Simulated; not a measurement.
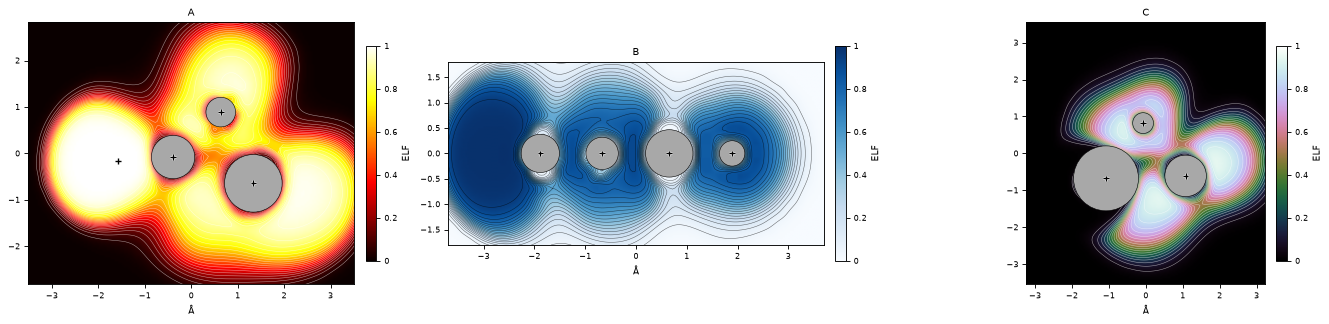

The electron localisation function of 3 systems, each on a plane through atoms (crosses mark nuclei in the plane; grey discs cover the cores).

Theory: isolated molecule in a Gaussian basis; Kohn-Sham density functional theory, functional PBE0.

System 1: BHNP (SMILES B1N=P1), the molecular plane. Geometry: r2SCAN-D4/def2-SVP.

```yaml
atoms:
  - { symbol: B, position_ang: [0.2023, -1.0625, 0.2681] }
  - { symbol: N, position_ang: [-0.1190, 0.2935, 0.0472] }
  - { symbol: P, position_ang: [-1.3212, -0.6662, -0.6430] }
  - { symbol: H, position_ang: [1.0378, -1.7480, 0.7783] }
```

System 2: CBFN (SMILES [C-]#[N+][B+]F) (charge +1), a plane that holds the molecular axis. Geometry: B3LYP/6-31G*.

```xyz
4

C     0.0000    0.0000   -1.8839
B     0.0000    0.0000    0.6561
F     0.0000    0.0000    1.8944
N     0.0000    0.0000   -0.6666
```

System 3: HLiOS (SMILES [Li-]1[OH+][S]1), the plane of atoms Li1, O2 and S3. Geometry: B3LYP-D3(BJ)/def2-SVP.

| atom | x (Å) | y (Å) | z (Å) |
| --- | --- | --- | --- |
| Li | -0.0477 | 0.8540 | -1.9324 |
| O | 1.0275 | 1.8752 | -0.9098 |
| S | 1.9383 | 0.3254 | -1.2791 |
| H | 1.6312 | 2.5939 | -1.1381 |

Q: Which map belongs to which system?

A: Panel A is system 1, BHNP: the plane holds B, N, P and H. B–N (1.41 Å): the ELF peaks at about 0.90 between the atoms, as expected for a polar covalent bond. Panel B is system 2, CBFN: the plane holds C, B, F and N. C–N (1.22 Å): the ELF peaks at about 0.90 between the atoms (a short, multiple covalent bond). Panel C is system 3, HLiOS: the plane holds Li, O and S. Li–O (1.80 Å): the ELF peaks at about 0.85 in the valence shell of O, 0.6 Å from its nucleus, and falls to about 0.10 next to Li: a largely ionic contact.

Cost: 3 timed runs behind this (inputs of 4 atoms) took 5.1 to 6 s of wall time each, on one thread of Intel Xeon at 2.5 GHz (Skylake/Cascade Lake). Launch command: `dft run input.yaml --threads 1 --pin off --max-ram 2610MiB --events-out events.jsonl --progress --plain --runs-dir runs`. The hosts were shared, and the program was a development build.
